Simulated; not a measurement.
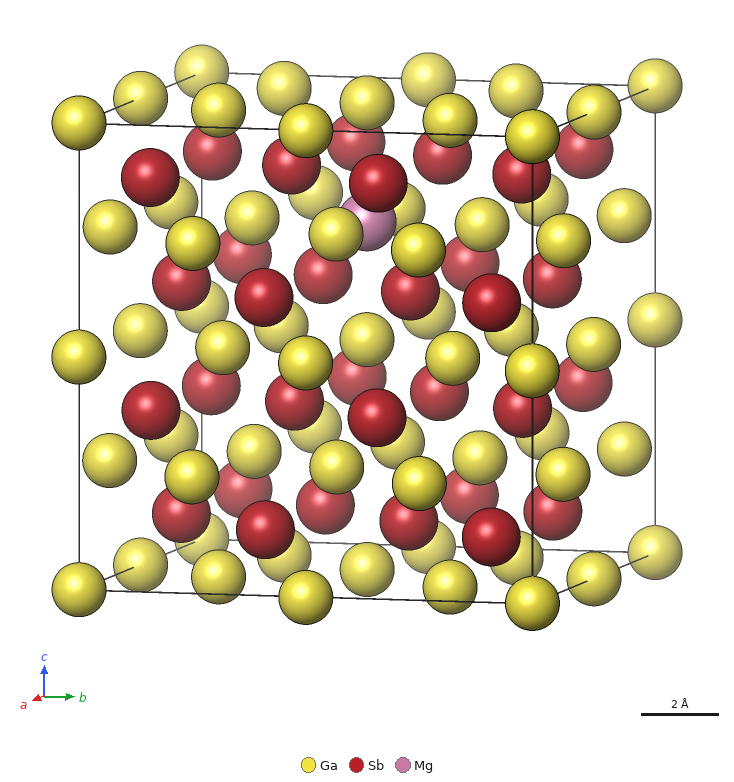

Figure 1. The structure (spheres-only view of the cell of the calculation, seen slightly off an axis). An atom can appear more than once, as a periodic image.

**Run report: Ga32Sb32Mg (charge +2), single-point calculation**

System: Ga32Sb32Mg (defect cell, 65 atoms in the cell, total charge +2).
Method: DFT, r2SCAN, PAW, plane waves.

### Input file
```yaml
crystal:
  lattice:
    - [12.226787, 0.000000, 0.000000]
    - [0.000000, 12.226787, 0.000000]
    - [0.000000, 0.000000, 12.226787]
  atoms:
    - { symbol: Ga, position: [0.000329, 0.999920, 0.000811] }
    - { symbol: Ga, position: [0.999878, 0.999414, 0.499091] }
    - { symbol: Ga, position: [0.000969, 0.500211, 0.999069] }
    - { symbol: Ga, position: [0.999966, 0.499505, 0.501226] }
    - { symbol: Ga, position: [0.500672, 0.000478, 0.999078] }
    - { symbol: Ga, position: [0.499917, 0.999535, 0.501226] }
    - { symbol: Ga, position: [0.500573, 0.500143, 0.004303] }
    - { symbol: Ga, position: [0.500079, 0.499612, 0.496720] }
    - { symbol: Ga, position: [0.249621, 0.249199, 0.000474] }
    - { symbol: Ga, position: [0.240710, 0.240343, 0.490658] }
    - { symbol: Ga, position: [0.242763, 0.758836, 0.009164] }
    - { symbol: Ga, position: [0.249608, 0.750188, 0.499461] }
    - { symbol: Ga, position: [0.759187, 0.242405, 0.009151] }
    - { symbol: Ga, position: [0.750610, 0.249202, 0.499472] }
    - { symbol: Ga, position: [0.751472, 0.751046, 0.001321] }
    - { symbol: Ga, position: [0.759216, 0.758842, 0.492714] }
    - { symbol: Ga, position: [0.249125, 0.999489, 0.249747] }
    - { symbol: Ga, position: [0.251216, 0.999633, 0.749907] }
    - { symbol: Ga, position: [0.251191, 0.499579, 0.249932] }
    - { symbol: Ga, position: [0.246789, 0.499714, 0.749978] }
    - { symbol: Ga, position: [0.750771, 0.999991, 0.250302] }
    - { symbol: Ga, position: [0.749133, 0.000586, 0.750554] }
    - { symbol: Ga, position: [0.749123, 0.500313, 0.250842] }
    - { symbol: Ga, position: [0.754316, 0.500243, 0.750545] }
    - { symbol: Ga, position: [0.999852, 0.248680, 0.249789] }
    - { symbol: Ga, position: [0.999984, 0.250821, 0.749956] }
    - { symbol: Ga, position: [0.000348, 0.750400, 0.250354] }
    - { symbol: Ga, position: [0.000992, 0.748689, 0.750597] }
    - { symbol: Ga, position: [0.499930, 0.250810, 0.249991] }
    - { symbol: Ga, position: [0.500104, 0.246330, 0.750016] }
    - { symbol: Ga, position: [0.500674, 0.748662, 0.250888] }
    - { symbol: Ga, position: [0.500594, 0.753922, 0.750574] }
    - { symbol: Sb, position: [0.125113, 0.124716, 0.125087] }
    - { symbol: Sb, position: [0.123256, 0.122895, 0.626610] }
    - { symbol: Sb, position: [0.124087, 0.623744, 0.126728] }
    - { symbol: Sb, position: [0.125110, 0.625453, 0.624078] }
    - { symbol: Sb, position: [0.624087, 0.123737, 0.126729] }
    - { symbol: Sb, position: [0.625854, 0.124701, 0.624075] }
    - { symbol: Sb, position: [0.626626, 0.626234, 0.125479] }
    - { symbol: Sb, position: [0.631372, 0.631009, 0.619153] }
    - { symbol: Sb, position: [0.374225, 0.373831, 0.124930] }
    - { symbol: Sb, position: [0.367614, 0.367162, 0.617559] }
    - { symbol: Sb, position: [0.378044, 0.876670, 0.127065] }
    - { symbol: Sb, position: [0.374211, 0.874502, 0.624244] }
    - { symbol: Sb, position: [0.877099, 0.377615, 0.127055] }
    - { symbol: Sb, position: [0.874901, 0.373827, 0.624249] }
    - { symbol: Sb, position: [0.875919, 0.875523, 0.125945] }
    - { symbol: Sb, position: [0.877120, 0.876676, 0.628001] }
    - { symbol: Sb, position: [0.376648, 0.122844, 0.373257] }
    - { symbol: Sb, position: [0.374231, 0.124649, 0.875802] }
    - { symbol: Sb, position: [0.374215, 0.625395, 0.375030] }
    - { symbol: Sb, position: [0.369224, 0.630975, 0.881374] }
    - { symbol: Sb, position: [0.875226, 0.124656, 0.375045] }
    - { symbol: Sb, position: [0.876784, 0.123698, 0.874103] }
    - { symbol: Sb, position: [0.876784, 0.623698, 0.374103] }
    - { symbol: Sb, position: [0.875654, 0.626196, 0.876567] }
    - { symbol: Sb, position: [0.123244, 0.376260, 0.373207] }
    - { symbol: Sb, position: [0.125123, 0.373813, 0.875753] }
    - { symbol: Sb, position: [0.125124, 0.874823, 0.375010] }
    - { symbol: Sb, position: [0.124102, 0.876411, 0.874069] }
    - { symbol: Sb, position: [0.625871, 0.373814, 0.374986] }
    - { symbol: Sb, position: [0.631376, 0.368840, 0.881323] }
    - { symbol: Sb, position: [0.624094, 0.876394, 0.374053] }
    - { symbol: Sb, position: [0.626652, 0.875222, 0.876526] }
    - { symbol: Mg, position: [0.499614, 0.499278, 0.749555] }
  symmetry: { detect: false }
kpoints:
  mp_grid: { grid: [1, 1, 1], shift: [0.25, 0.25, 0.25] }
hamiltonian:
  xc: r2scan
total_charge: 2
scf:
  occupations: { method: fermi_dirac, width: 0.01 }
output:
  forces: true
  eigenvalues: true
  populations: true
  charged_corrections: { epsilon: 15.7 }
  eigenstates: { kpoints: [[0.25, 0.25, 0.25]], e_range: [-6.0, 6.0], localisation: true }
```

Machine: 1 × NVIDIA H100 80GB HBM3, 4 threads of AMD EPYC, 65 GiB of memory available, shared host.

Launch command:
```bash
dft run in.yaml --threads 4 --pin off --max-ram 61750MiB --runs-dir r --events-out ev --progress --plain --backend cuda --devices 0, --max-vram 37GiB
```

### Log
```
Pseudopotentials: kind: paw
Functional definition: r2SCAN
  parameter k0 = 0.174
  parameter k1 = 0.065
  parameter a1 = 4.9479
  exchange = r2scan_x(k0 = k0, k1 = k1, a1 = a1)
  correlation = r2scan_c
Crystal: 65 atoms, lattice volume = 1827.835 Å³
Basis set: ecut = 500 eV, 46297 PW (Γ), exchange–correlation on 360×360×360 points (64 copies of the dense FFT grid, shifted against one another)
Bands: 543, of which v1, the nominal top of the filled ones, is band 452 counted from 1 (451 counted from 0)
Symmetry: 1 space group operations
k-points: 1
Non-local potential: Ga, projectors of the file, l = 0: 2, l = 1: 2, l = 2: 3, l = 3: 1
Non-local potential: Sb, projectors of the file, l = 0: 2, l = 1: 2, l = 2: 2, l = 3: 2
Non-local potential: Mg, projectors of the file, l = 0: 3, l = 1: 2, l = 2: 1
PAW form: soft (Blöchl's): semilocal exchange-correlation on the pseudo side does not see the compensation charge
PAW frozen core: Ga, regenerated for the run's functional (the file was generated under x = pbe(κ = 0.804, μ = 0.2195149727645171), c = pbe(β = 0.06672455060314922))
PAW frozen core: Sb, regenerated for the run's functional (the file was generated under x = pbe(κ = 0.804, μ = 0.2195149727645171), c = pbe(β = 0.06672455060314922))
PAW frozen core: Mg, regenerated for the run's functional (the file was generated under x = pbe(κ = 0.804, μ = 0.2195149727645171), c = pbe(β = 0.06672455060314922))
PAW one-centre angular grid: Ga, 590 points (default); XC on 160 Gauss nodes
PAW one-centre angular grid: Sb, 590 points (default); XC on 160 Gauss nodes
PAW one-centre angular grid: Mg, 302 points (default); XC on 224 Gauss nodes
Initial density: superposition of atomic densities (neutral atoms scaled as one to the charged cell's electrons: chi_scale 0, normalization atom), corrected by the library's trained network
Initial wavefunctions: pseudopotential atomic-orbital guess
Functional: x = r2scan, c = r2scan; τ floored in thin density (d = 2e-4 eV/Å³)
SCF iter   1: F=—  HF=-331217.322013 eV  |F-HF|=—  |Δ(HF+E_count)|=         —  Δρ=1.47e-2  dr2=1.99e0  dr2_τ=1.03e-1  ethr=1.77e-3  ⟨swp⟩=6.0  Hψ=1953  notcnv=0  defer=40
preconditioner: auto → Resta (q_TF=auto, 2.426 Å⁻¹)  ε∞=3.0  [insulator: Δε(μ)=1.002 eV  Ē_g=14.640 eV  σ=0.010 eV  W_gap=1.00  n_scr=460 (ndim 8)  ℏωp=20.8 eV  f_vac=0.088  D(μ)=0.00/eV (n_scr^D=0)  ε∞_Penn≈3.0]
SCF iter   2: F=—  HF=-331216.950183 eV  |F-HF|=—  |Δ(HF+E_count)|=   3.72e-1  Δρ=4.28e-3  dr2=1.61e-1  dr2_τ=3.36e-3  ethr=2.20e-4  ⟨swp⟩=2.0  Hψ=1081  notcnv=0  defer=86
SCF iter   3: F=—  HF=-331216.868877 eV  |F-HF|=—  |Δ(HF+E_count)|=   8.13e-2  Δρ=2.55e-3  dr2=6.11e-2  dr2_τ=2.87e-4  ethr=1.78e-5  ⟨swp⟩=2.0  Hψ=913  notcnv=0  defer=86
SCF iter   4: F=—  HF=-331216.854308 eV  |F-HF|=—  |Δ(HF+E_count)|=   1.46e-2  Δρ=3.10e-4  dr2=1.45e-3  dr2_τ=2.58e-5  ethr=6.76e-6  ⟨swp⟩=2.0  Hψ=750  notcnv=0  defer=86
SCF iter   5: F=—  HF=-331216.848983 eV  |F-HF|=—  |Δ(HF+E_count)|=   5.32e-3  Δρ=1.28e-4  dr2=2.35e-4  dr2_τ=4.28e-6  ethr=1.60e-7  ⟨swp⟩=2.0  Hψ=908  notcnv=0  defer=86
SCF iter   6: F=—  HF=-331216.849189 eV  |F-HF|=—  |Δ(HF+E_count)|=   2.06e-4  Δρ=5.38e-5  dr2=4.56e-5  dr2_τ=4.87e-7  ethr=2.59e-8  ⟨swp⟩=2.0  Hψ=909  notcnv=0  defer=86
SCF iter   7: F=—  HF=-331216.854270 eV  |F-HF|=—  |Δ(HF+E_count)|=   5.08e-3  Δρ=1.61e-5  dr2=5.82e-6  dr2_τ=4.58e-8  ethr=5.04e-9  ⟨swp⟩=2.0  Hψ=909  notcnv=0  defer=86
SCF iter   8: F=—  HF=-331216.854276 eV  |F-HF|=—  |Δ(HF+E_count)|=   6.88e-6  Δρ=5.45e-6  dr2=2.32e-6  dr2_τ=1.37e-8  ethr=6.43e-10  ⟨swp⟩=2.0  Hψ=909  notcnv=0  defer=86
SCF iter   9: F=—  HF=-331216.854277 eV  |F-HF|=—  |Δ(HF+E_count)|=   1.97e-7  Δρ=2.72e-6  dr2=1.74e-7  dr2_τ=2.04e-9  ethr=2.57e-10  ⟨swp⟩=2.0  Hψ=909  notcnv=0  defer=86
SCF iter  10: F=-331216.854277 eV  HF=-331216.854277 eV  |F-HF|=6.81e-9  |Δ(HF+E_count)|=   1.73e-8  Δρ=9.48e-7  dr2=1.46e-8  dr2_τ=1.30e-10  ethr=1.11e-11  ⟨swp⟩=12.0  Hψ=3278  notcnv=0
SCF 1 converged in 10 iterations: F = -331216.854277 eV  dr2 = 1.46e-8
  greatest PAW one-centre occupation: 1.000 electrons in one spin orbital (limit 2), on the Mg atom at site 64 (counted from 0), in its partial waves of l = 0
```

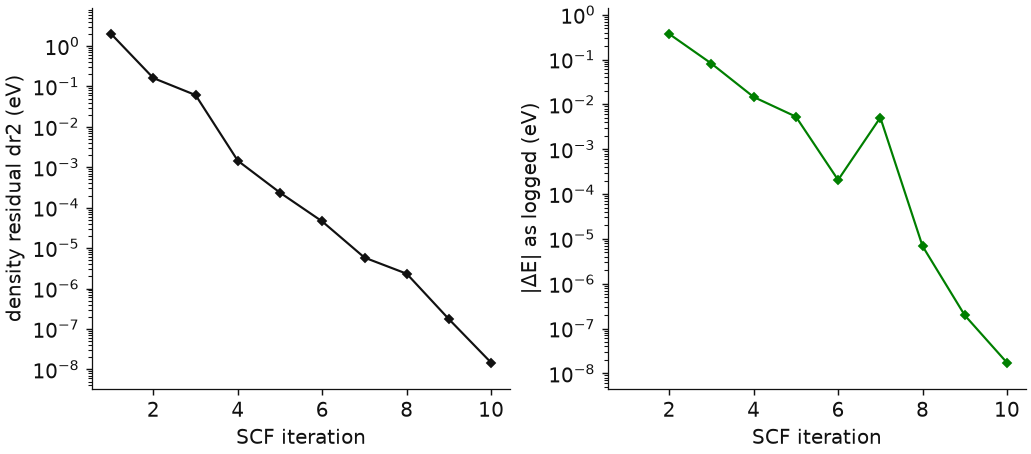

Figure 2. Convergence of the self-consistent field: density residual dr2 and size of the energy change against the SCF iteration. The residual falls at every step.

```
NSCF: frozen V_eff on 1 k-points
SCF converged after 10 iterations
Free energy (F): -331216.854277 eV
Harris-Foulkes:  -331216.854277 eV  (|F-HF|=6.81e-9)
Internal energy: -331216.854277 eV  (E = F + TS)
E sigma→0 (E₀):  -331216.854277 eV
Fermi energy:    7.889501 eV
--- Per-component energies (eV) ---
  E_band       = -9201.200496
  E_kinetic    = 10352.094233
  E_local      = -126462.081067  (includes V_loc(G=0)·N_el)
  E_nonlocal   = 25380.676777
  E_hartree    = 58152.503491
  E_xc         = -6071.599526
  E_vxc        = -5195.594956  (∫ρ·V_xc dr)
  E_paw        = -211704.126318  (= ΣΔE_a)
  E_vpaw       = -29904.632773  (= ΣTr[D̂ρ^β])
  E_aug_tail   = -0.001366  (compensation charges beyond the density's cutoff)
  E_vtau       = 323.314638  (kinetic-family band-sum trace: ∫τ·v_τ [+ j·A + Jᵃ·Aᵃ] dr)
  E_ewald      = -80859.589241
  E_core_change = -4.731260  (= ΣΔE_core)
  E_smearing   = -0.000000  (= −TS)
  E_closure    = -0.000000  (closes the sum)
  E_deformation_potential = 26.465825  (in the stress; not in F)
  Σ components = -331216.854277   (vs F -331216.854277, Δ=0.00e0)
--- Forces (eV/Å), atoms counted from 1 ---
  atom   1  Ga     0.00535559     0.00554249    -0.00314384
  atom   2  Ga     0.00600182     0.00703899     0.01785703
  atom   3  Ga     0.00176853     0.00461783     0.01108224
  atom   4  Ga     0.00627207     0.00621495    -0.00228064
  atom   5  Ga     0.00464714     0.00387223     0.01060463
  atom   6  Ga     0.00667996     0.00683254    -0.00227501
  atom   7  Ga     0.00427861     0.00492996     0.04159097
  atom   8  Ga     0.00144743     0.00186667    -0.03355580
  atom   9  Ga    -0.00019234    -0.00020238     0.00738902
  atom  10  Ga     0.00983956     0.00970742     0.01068520
  atom  11  Ga     0.00271729     0.00213670     0.00168381
  atom  12  Ga     0.00035671     0.00623603     0.00128995
  atom  13  Ga     0.00250337     0.00161000     0.00235325
  atom  14  Ga     0.00614623    -0.00037107     0.00066176
  atom  15  Ga     0.00771773     0.00802717     0.00908774
  atom  16  Ga     0.00185070     0.00222681     0.00268782
  atom  17  Ga     0.01888866     0.00598339     0.00732213
  atom  18  Ga    -0.00183557     0.00480911     0.00600672
  atom  19  Ga    -0.00141019     0.00530492     0.00604214
  atom  20  Ga    -0.03357985    -0.00004002     0.00120092
  atom  21  Ga    -0.00156657     0.00439575     0.00527475
  atom  22  Ga     0.01048106     0.00195682     0.00481419
  atom  23  Ga     0.01082984     0.00314161     0.00272319
  atom  24  Ga     0.04152202     0.00349902     0.00404559
  atom  25  Ga     0.00710882     0.01896073     0.00622025
  atom  26  Ga     0.00565270    -0.00156057     0.00457917
  atom  27  Ga     0.00491957    -0.00227163     0.00479903
  atom  28  Ga     0.00186290     0.01084724     0.00439529
  atom  29  Ga     0.00634842    -0.00122864     0.00508466
  atom  30  Ga     0.00039670    -0.03269683     0.00110831
  atom  31  Ga     0.00435765     0.01172118     0.00222609
  atom  32  Ga     0.00390845     0.04174917     0.00403799
  atom  33  Sb    -0.00465278    -0.00370640    -0.00644302
  atom  34  Sb     0.00140154     0.00153286    -0.02467379
  atom  35  Sb     0.00410646     0.01077306    -0.01221529
  atom  36  Sb    -0.00422693    -0.01113924     0.00603537
  atom  37  Sb     0.01151028     0.00353072    -0.01298109
  atom  38  Sb    -0.01084442    -0.00446091     0.00588880
  atom  39  Sb    -0.01392972    -0.01423202    -0.00282270
  atom  40  Sb    -0.04441230    -0.04510299     0.03991789
  atom  41  Sb     0.00522452     0.00520475    -0.00547682
  atom  42  Sb     0.04299176     0.04340290     0.04348076
  atom  43  Sb    -0.02669486    -0.01233004    -0.01181620
  atom  44  Sb     0.00532694    -0.00447374     0.00457490
  atom  45  Sb    -0.01173645    -0.02587650    -0.01229427
  atom  46  Sb    -0.00402574     0.00520234     0.00473190
  atom  47  Sb    -0.00985235    -0.00898649    -0.00996533
  atom  48  Sb    -0.01244944    -0.01197333    -0.02698229
  atom  49  Sb    -0.02463326     0.00093037     0.00092820
  atom  50  Sb     0.00593641    -0.00303608    -0.01155194
  atom  51  Sb     0.00543604    -0.01062838    -0.00374280
  atom  52  Sb     0.03993645    -0.04461323    -0.04482584
  atom  53  Sb    -0.00747617    -0.00387485    -0.00371007
  atom  54  Sb    -0.01305017     0.00384339     0.01169013
  atom  55  Sb    -0.01229043     0.01156728     0.00325874
  atom  56  Sb    -0.00355090    -0.01392921    -0.01459873
  atom  57  Sb     0.00085022    -0.02428832     0.00126486
  atom  58  Sb    -0.00356715     0.00559146    -0.01072783
  atom  59  Sb    -0.00439940    -0.00709052    -0.00405656
  atom  60  Sb     0.00404979    -0.01274051     0.01141022
  atom  61  Sb    -0.01109184     0.00532524    -0.00334019
  atom  62  Sb    -0.04532084     0.04047202    -0.04564419
  atom  63  Sb     0.01152320    -0.01294177     0.00413930
  atom  64  Sb    -0.01387101    -0.00328806    -0.01407992
  atom  65  Mg    -0.00151452    -0.00354766    -0.00099313
  max |Σ_I F_I| component: 2.62e-5 eV/Å
--- Charged-cell corrections in eV (Makov–Payne, q = +2.000 e, ε = 15.700) ---
  F (periodic)     = -331216.854277  (uncorrected; the corrections below are reported, never added to it)
  E_corr1          = +0.425672  (monopole, q²α_M/2εL)
  F Makov-Payne    = -331216.428605  (F + E_corr1; no measured alignment; for a localised charge, not one spread in a band: unchecked)
--- Band table (eV) ---
  k-point 0: bands = ["-72.3623", "-37.4701", "-37.4625", "-37.4625", "-22.0825", "-22.0750", "-22.0739", "-22.0738", "-22.0623", "-22.0618", ... 333 levels left out ..., "-2.4614", "-2.1822", "-2.1363", "-2.1362", "-1.9380", "-1.9345", "-1.9344", "-1.8217", "-1.8186", "-1.8185", "-1.8148", "-1.8148", "-1.8104", "0.8538", "0.8899", "0.8954", "0.8955", "0.9045", "0.9045", "0.9663", "0.9880", "0.9881", "1.1235", "1.1539", "1.1555", "1.1555", "1.2127", "1.2128", "1.6796",
      "1.7241", "1.7242", "1.7414", "1.7415", "1.7672", "1.8210", "2.3306", "2.3638", "2.3638", "2.8018", "2.8538", "2.8538", "3.5694", "4.0121", "4.0148", "4.0152", "4.0566", "4.0568", "4.0689", "4.0691", "4.0816", "4.0879", "4.0960", "4.0961", "4.4388", "4.5121", "4.5316", "4.5318", "4.6195", "4.6196", "4.6334", "4.6334", "4.6394", "4.9011", "4.9441", "4.9441", "5.0100", "5.0100", "5.0183", "5.1040",
      "5.1041", "5.1338", "5.1554", "5.2259", "5.2259", "5.3637", "5.4127", "5.4129", "5.4622", "5.5188", "5.5188", "5.5394", "5.5394", "5.6033", "5.6930", "5.8014", "5.8014", "5.8017", "5.8593", "5.8594", "5.8661", "5.8988", "5.8989", "5.9059", "6.1119", "6.1120", "6.1698", "6.3878", "6.4119", "6.4119", "6.4253", "6.4254", "6.4716", "6.5557", "6.5558", "6.8541", "6.8542", "6.8951", "7.3778", "7.3778",
      "8.3942", "8.7655", "8.9728", "9.0231", "9.0232", "9.1933", "9.3235", "9.3272", "9.3273", "9.3617", "9.3618", "9.5110", "9.5558", "9.5559", "9.5734", "9.6533", "9.6534", "9.6843", "9.7278", "9.7279", "9.8028", "9.8733", "9.8736", "10.0619", "10.1545", "10.1546", "10.1931", "10.1933", "10.2554", "10.3088", "10.3159", "10.3161", "10.3375", "10.3379", "10.3502", "10.5701", "10.6533", "10.6644", "10.6645", "10.7391",
      "10.7392", "10.9394", "10.9395", "11.2006", "11.2808", "11.2809", "11.3491", "11.3933", "11.3935", "11.4067", "11.4565", "11.4566", "11.4586", "11.5766", "11.5768", "11.6829", "11.6831", "11.7128", "11.7310", "11.8370", "11.8371", "11.8752", "11.9417", "11.9420", "11.9765", "11.9768", "12.0365", "12.2385", "12.2385", "12.3451", "12.3921", "12.3922", "12.4168", "12.4203", "12.5323", "12.5585", "12.5586", "12.6410", "12.6411", "12.6453",
      "12.7034", "12.7035", "12.7365", "12.7367", "12.7401", "12.8307", "12.8922", "12.8924", "12.9357", "12.9358", "13.0198"]
--- Löwdin populations: 65 sites ---
  site symbol       q [e]
     0     Ga     13.2636
     1     Ga     13.2614
     2     Ga     13.2624
     3     Ga     13.2632
     4     Ga     13.2624
     5     Ga     13.2632
     6     Ga     13.3335
     7     Ga     13.3373
     8     Ga     13.2666
     9     Ga     13.2274
    10     Ga     13.2237
    11     Ga     13.2666
    12     Ga     13.2238
    13     Ga     13.2666
    14     Ga     13.2668
    15     Ga     13.2237
    16     Ga     13.2614
    17     Ga     13.2633
    18     Ga     13.2633
    19     Ga     13.3373
    20     Ga     13.2636
    21     Ga     13.2624
    22     Ga     13.2624
    23     Ga     13.3336
    24     Ga     13.2614
    25     Ga     13.2633
    26     Ga     13.2636
    27     Ga     13.2624
    28     Ga     13.2633
    29     Ga     13.3370
    30     Ga     13.2624
    31     Ga     13.3337
    32     Sb     14.6401
    33     Sb     14.6392
    34     Sb     14.6402
    35     Sb     14.6352
    36     Sb     14.6403
    37     Sb     14.6353
    38     Sb     14.6348
    39     Sb     14.8555
    40     Sb     14.6355
    41     Sb     14.8464
    42     Sb     14.6396
    43     Sb     14.6355
    44     Sb     14.6396
    45     Sb     14.6355
    46     Sb     14.6396
    47     Sb     14.6396
    48     Sb     14.6391
    49     Sb     14.6352
    50     Sb     14.6352
    51     Sb     14.8555
    52     Sb     14.6401
    53     Sb     14.6403
    54     Sb     14.6403
    55     Sb     14.6348
    56     Sb     14.6392
    57     Sb     14.6352
    58     Sb     14.6401
    59     Sb     14.6403
    60     Sb     14.6352
    61     Sb     14.8555
    62     Sb     14.6403
    63     Sb     14.6348
    64     Mg      8.4437
  spilling = 0.001744 (of n_electrons = 904.000000)
```

### Results in brief

```tsv
quantity	value
outcome	converged
electrons treated	904
free energy	−331216.8543 eV
Fermi energy	7.890 eV
largest force (length of the vector)	0.076 eV/Å
wall time	12 s (CPU time 24 s)
peak memory	4.2 GiB
```

### Notes

The cell is charged and computed with a neutralising background, so its energy and pressure depend on the cell and aren't those of a real crystal. The k-point mesh is coarse for a cell of this size, so the results may not be converged.
